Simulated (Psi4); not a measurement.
**HF/STO-3G run of C4H6 (1,2-butadiene)**

What is the energy change on altering one bond length of C4H6 (1,2-butadiene) at HF/STO-3G? 

The calculation is run with Psi4 1.11.

1 further run of the same task is left out (set aside as unsound or not needed).

### 1 The molecule

C4H6 has 10 atoms, charge 0, and is taken as a singlet. As SMILES, `C=C=CC`. The shape is that of a PBE0-D4/def2-TZVP optimisation.

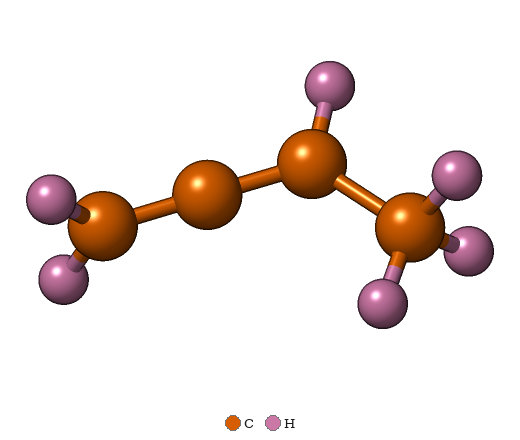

Viewed from a chosen angle; carbon orange, hydrogen pink.

### 2 Energy and gradient at HF/STO-3G

Contents of calc.py:

```python
import psi4

psi4.set_memory(1600000000)
psi4.set_num_threads(1)
psi4.set_output_file('psi4.out', False)

mol = psi4.geometry("""
0 1
C     -1.028170     1.640200    -0.807680
C     -0.215030     0.655980    -0.558970
C      0.595630    -0.329840    -0.305630
C      0.514080    -1.216670     0.898340
H     -1.938560     1.489100    -1.379480
H     -0.821990     2.645600    -0.453790
H      1.393720    -0.527930    -1.019220
H      0.380720    -2.261210     0.601840
H     -0.317990    -0.932190     1.542300
H      1.437620    -1.163020     1.482300
symmetry c1
no_reorient
no_com
""")

options = {'basis': 'STO-3G', 'reference': 'rhf', 'puream': True, 'e_convergence': 1e-09, 'd_convergence': 1e-08, 'scf_type': 'pk'}
psi4.set_options(options)

e_tot, wfn = psi4.gradient("scf", return_wfn=True)
psi4.oeprop(wfn, "QUADRUPOLE", "WIBERG_LOWDIN_INDICES", "MULLIKEN_CHARGES", title="SCF")
print('gradient / Eh bohr^-1')
print(e_tot.np.round(6))
print(f'energy = {wfn.energy():.10f} Eh')
```

Launch:

```
python calc.py
```

psi4.out:

```text
[...]
  Running in c1 symmetry.
[...]
  Nuclear repulsion =  102.773155451458948
[...]
  Multiplicity = 1
[...]
  Nalpha       = 15
  Nbeta        = 15
[...]
    Number of basis functions: 26
[...]
   @RHF iter   1:  -152.99605246014536   -3.11379e+00   3.75321e-03 DIIS/ADIIS
[...]
   @RHF iter  11:  -153.00555200107638   -2.84217e-14   2.08001e-09 DIIS
[...]
    Orbital Energies [Eh]
    ---------------------
    Doubly Occupied:
       1A    -11.050191     2A    -11.029534     3A    -11.017370
       4A    -11.016229     5A     -1.028555     6A     -0.944166
       7A     -0.837692     8A     -0.650763     9A     -0.582907
      10A     -0.562699    11A     -0.534328    12A     -0.522846
      13A     -0.486925    14A     -0.313313    15A     -0.300542
[...]
  @RHF Final Energy:  -153.00555200107638
   => Energetics <=
    Nuclear Repulsion Energy =            102.7731554514589476
    One-Electron Energy =                -409.8012967854197086
    Two-Electron Energy =                 154.0225893328843938
    Total Energy =                       -153.0055520010763814
[...]
  -Total Gradient:
     Atom            X                  Y                   Z
    ------   -----------------  -----------------  -----------------
       1       -0.014159566911     0.016995761163    -0.004139200067
       2        0.003568873074    -0.002463434935    -0.001207086906
       3        0.009117733701    -0.028594805530     0.024685759233
       4       -0.001063821712     0.016260264462    -0.019090988658
       5       -0.001871178541    -0.002551128100    -0.001591578379
       6        0.002383366094     0.001835412809     0.001852844577
       7        0.000768366270     0.002035838849    -0.003409132865
       8        0.000134687577    -0.004538312459    -0.001360953646
       9       -0.003148836972     0.001261395109     0.002194041315
      10        0.004270377421    -0.000240991366     0.002066295397
[...]
 Multipole Moments:
 ------------------------------------------------------------------------------------
     Multipole            Electronic (a.u.)      Nuclear  (a.u.)        Total (a.u.)
 ------------------------------------------------------------------------------------
 L = 1.  Multiply by 2.5417464519 to convert [e a0] to [Debye]
 Dipole X            :          1.3118641           -1.2612410            0.0506231
 Dipole Y            :         -7.1790918            7.0833927           -0.0956991
 Dipole Z            :          7.3710669           -7.3126543            0.0584126
 Magnitude           :                                                    0.1230164
 L = 2.  Multiply by 1.3450342976 to convert [e a0^2] to [Debye ang]
 Quadrupole XX       :        -85.0770398           67.9341634          -17.1428764
 Quadrupole XY       :         84.9405370          -85.4553078           -0.5147707
[...]
```

On the terminal:

```text
gradient / Eh bohr^-1
[[-0.01416   0.016996 -0.004139]
 [ 0.003569 -0.002463 -0.001207]
 [ 0.009118 -0.028595  0.024686]
 [-0.001064  0.01626  -0.019091]
 [-0.001871 -0.002551 -0.001592]
 [ 0.002383  0.001835  0.001853]
 [ 0.000768  0.002036 -0.003409]
 [ 0.000135 -0.004538 -0.001361]
 [-0.003149  0.001261  0.002194]
 [ 0.00427  -0.000241  0.002066]]
energy = -153.0055520011 Eh
```

It took 1.8 s on 1 thread of Intel Xeon Platinum 8488C (Sapphire Rapids), shared host; peak memory 0.18 GiB.

### 3 The distorted shape

Contents of input.in:

```
memory 1.6 GB

molecule {
  0 1
  C     -1.131253     1.137532    -0.984614
  C     -0.318113     0.153312    -0.735904
  C      0.492547    -0.832508    -0.482564
  C      0.410997    -1.719338     0.721406
  H     -2.041643     0.986432    -1.556414
  H     -0.821990     2.645600    -0.453790
  H      1.290637    -1.030598    -1.196154
  H      0.277637    -2.763878     0.424906
  H     -0.421073    -1.434858     1.365366
  H      1.334537    -1.665688     1.305366
  symmetry c1
}

set globals {
  puream true
  e_convergence 1e-09
  d_convergence 1e-08
  scf_type pk
}

energy_value, wavefunction = gradient("hf/STO-3G", return_wfn=True)
oeprop(wavefunction, "MAYER_INDICES", "DIPOLE", "WIBERG_LOWDIN_INDICES")
```

Launch:

```
psi4 -i input.in -o input.out -n 1
```

input.out:

```text
[...]
  Running in c1 symmetry.
[...]
  Nuclear repulsion =  101.251029447225150
[...]
  Multiplicity = 1
[...]
  Nalpha       = 15
  Nbeta        = 15
[...]
    Number of basis functions: 26
[...]
   @RHF iter   1:  -152.87229158472158   -3.22495e+00   4.04428e-03 ADIIS/DIIS
[...]
   @RHF iter  11:  -152.88423905646050   -8.52651e-14   3.18669e-09 DIIS
[...]
    Orbital Energies [Eh]
    ---------------------
    Doubly Occupied:
       1A    -11.050760     2A    -11.033561     3A    -11.025988
       4A    -11.010664     5A     -1.026040     6A     -0.932971
       7A     -0.828109     8A     -0.640514     9A     -0.577600
      10A     -0.541359    11A     -0.524441    12A     -0.488533
      13A     -0.434866    14A     -0.308608    15A     -0.283205
[...]
  @RHF Final Energy:  -152.88423905646050
   => Energetics <=
    Nuclear Repulsion Energy =            101.2510294472251502
    One-Electron Energy =                -406.8560978943603459
    Two-Electron Energy =                 152.7208293906746803
    Total Energy =                       -152.8842390564605012
[...]
  -Total Gradient:
     Atom            X                  Y                   Z
    ------   -----------------  -----------------  -----------------
       1       -0.050298497233    -0.104541103803    -0.053566293215
       2        0.011031438661    -0.022228299204    -0.001460194138
       3        0.005222032339    -0.024922837053     0.022621636876
       4       -0.000761735927     0.016399675217    -0.018786809708
       5        0.002708274477    -0.010966534398    -0.000812012948
       6        0.030720624518     0.147125534924     0.052134243517
       7        0.000415247576     0.002642892691    -0.003181631379
       8        0.000034887670    -0.004412068603    -0.001373597444
       9       -0.003179522767     0.001175166245     0.002269365064
      10        0.004107250686    -0.000272426015     0.002155293375
[...]
 Multipole Moments:
 ------------------------------------------------------------------------------------
     Multipole            Electronic (a.u.)      Nuclear  (a.u.)        Total (a.u.)
 ------------------------------------------------------------------------------------
 L = 1.  Multiply by 2.5417464519 to convert [e a0] to [Debye]
 Dipole X            :         -0.3253401            0.3637036            0.0383635
 Dipole Y            :          1.0099822           -1.1418758           -0.1318936
 Dipole Z            :         -1.7107549            1.7582423            0.0474874
 Magnitude           :                                                    0.1453366
[...]
```

Run time: 1.8 s. Hardware: 1 thread of Intel Xeon Platinum 8488C (Sapphire Rapids), shared host; peak memory 0.18 GiB.

### 4 Summary of results

Level: HF/STO-3G.

| quantity | value |
| --- | --- |
| first shape: total energy | -153.00555 Eh |
| first shape: dipole moment | 0.31 D |
| first shape: HOMO energy | -8.18 eV |
| first shape: LUMO energy | 8.66 eV |
| first shape: HOMO–LUMO gap | 16.84 eV |
| first shape: largest force on an atom | 1.998 eV/Å |
| distorted shape: total energy | -152.88424 Eh |
| distorted shape: dipole moment | 0.37 D |
| distorted shape: HOMO energy | -7.71 eV |
| distorted shape: LUMO energy | 6.85 eV |
| distorted shape: HOMO–LUMO gap | 14.56 eV |
| distorted shape: largest force on an atom | 8.180 eV/Å |
| energy change with the C1–H6 bond stretched from 1.086 to 1.628 Å | 3.301 eV |

What this shows: With the C1–H6 bond stretched from 1.086 to 1.628 Å the energy rises by 3.30 eV (319 kJ/mol). The first shape isn't relaxed at this level, so the change isn't measured from a minimum. The minimal basis adds a large error of its own. The largest force (first shape) is 2.00 eV/Å: the shape isn't a stationary point for this species at this level. Mulliken charges (first shape) run from -0.17 on C4 to +0.07 on H5.
